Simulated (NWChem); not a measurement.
# Energy and gradient calculation of BH$_{5}$S

BH$_{5}$S, SMILES [BH3-][SH2+], computed with B3LYP/6-31G*, RKS (NWChem 7.3.0).

The geometry comes from this level: PBE0-D4/def2-TZVP.

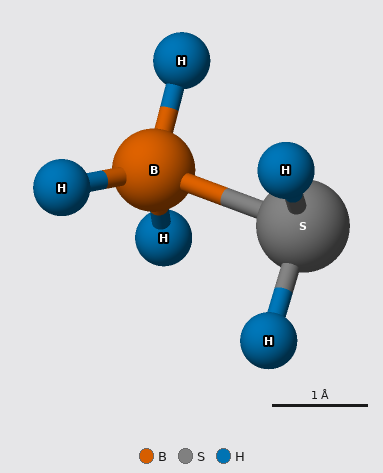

*The input geometry (ball-and-stick view, seen at a tilt).*

Input
```python
from ase import Atoms
from ase.calculators.nwchem import NWChem

mol = Atoms(['B', 'S', 'H', 'H', 'H', 'H', 'H'], positions=[
    [-0.525600, -0.461500, -0.504300],
    [0.568600, 0.977600, 0.290900],
    [-1.623200, 0.036400, -0.431500],
    [-0.344400, -1.447600, 0.159700],
    [-0.075400, -0.482100, -1.624500],
    [0.286000, 0.903800, 1.604900],
    [1.775400, 0.405500, 0.458900],
])

calc = NWChem(
    label='bh5s',
    theory='dft',
    memory='2200 mb',
    basis='6-31G*',
    basispar='spherical bse',
    dft={'xc': 'b3lyp', 'mult': '1', 'grid': 'xfine', 'convergence': 'energy 1e-08', 'iterations': '100', 'mulliken': None},
)
mol.calc = calc

forces = mol.get_forces()
e = mol.get_potential_energy()
print(f"E = {e:.6f} eV")
print("forces (eV/A):")
for s, f in zip(mol.symbols, forces):
    print(f"{s:2s} {f[0]:10.5f} {f[1]:10.5f} {f[2]:10.5f}")
print("dipole (e A):", mol.get_dipole_moment().round(4))
```

File bh5s.nwi
```
title "bh5s"

permanent_dir bh5s

scratch_dir bh5s

start bh5s

geometry units angstrom nocenter noautosym noautoz
  B  -5.2559999999999996e-01 -4.6150000000000002e-01 -5.0429999999999997e-01
  S  5.6859999999999999e-01 9.7760000000000002e-01 2.9089999999999999e-01
  H  -1.6232000000000000e+00 3.6400000000000002e-02 -4.3149999999999999e-01
  H  -3.4439999999999998e-01 -1.4476000000000000e+00 1.5970000000000001e-01
  H  -7.5399999999999995e-02 -4.8209999999999997e-01 -1.6245000000000001e+00
  H  2.8599999999999998e-01 9.0380000000000005e-01 1.6049000000000000e+00
  H  1.7754000000000001e+00 4.0550000000000003e-01 4.5889999999999997e-01
end

memory 2200 mb

basis spherical bse noprint
   * library 6-31G*
end

dft
  xc b3lyp
  mult 1
  grid xfine
  convergence energy 1e-08
  iterations 100
  mulliken
end

task dft gradient
```

Launch command:
```bash
export ASE_NWCHEM_COMMAND="nwchem PREFIX.nwi > PREFIX.nwo"
python run.py
```

Output
```
E = -11592.410854 eV
forces (eV/A):
B    -0.29892   -0.29707   -0.25870
S     0.20214    0.32967    0.11971
H    -0.01085   -0.03816   -0.01399
H    -0.00247    0.00576   -0.00638
H    -0.02535   -0.03312   -0.00139
H    -0.04247    0.05353    0.16512
H     0.17792   -0.02062   -0.00437
dipole (e A): [0.5312 0.3819 0.5238]
```

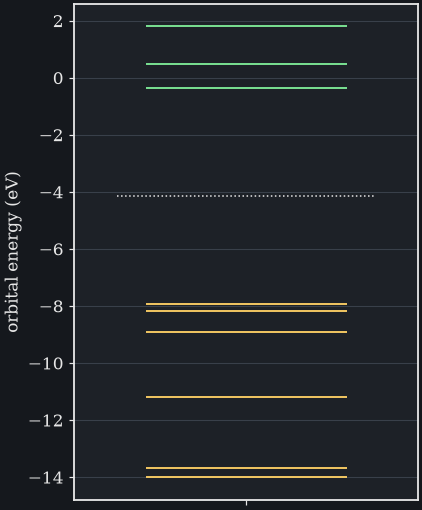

*Orbital energies near the frontier; the dotted line parts filled from empty levels, and levels within 0.02 eV of each other stand side by side.*

Highest filled −7.94 eV, lowest empty −0.38 eV, 7.56 eV apart.

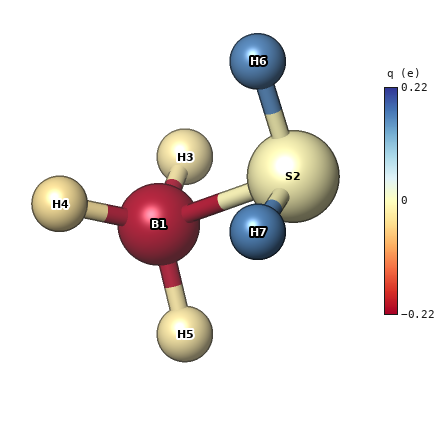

*Mulliken charges, as the colour of each atom (ball-and-stick view, seen at an oblique angle; atoms are numbered from 1 in the order of the input).*

By element: B −0.21, S −0.01 and H −0.04 to +0.16 e.

Results in brief

| quantity | value |
| --- | --- |
| outcome | converged |
| total energy | −426.013245 hartree |
| basis functions | 42 |
| largest force | 0.494 eV/Å |
| HOMO | −7.94 eV |
| LUMO | −0.38 eV |
| dipole moment | 4.03 D |
| hardware | 1 thread of Intel Xeon (Granite Rapids), 16 GiB of memory available, shared host |
| wall time | 11 s |
| peak memory | 0.13 GiB |
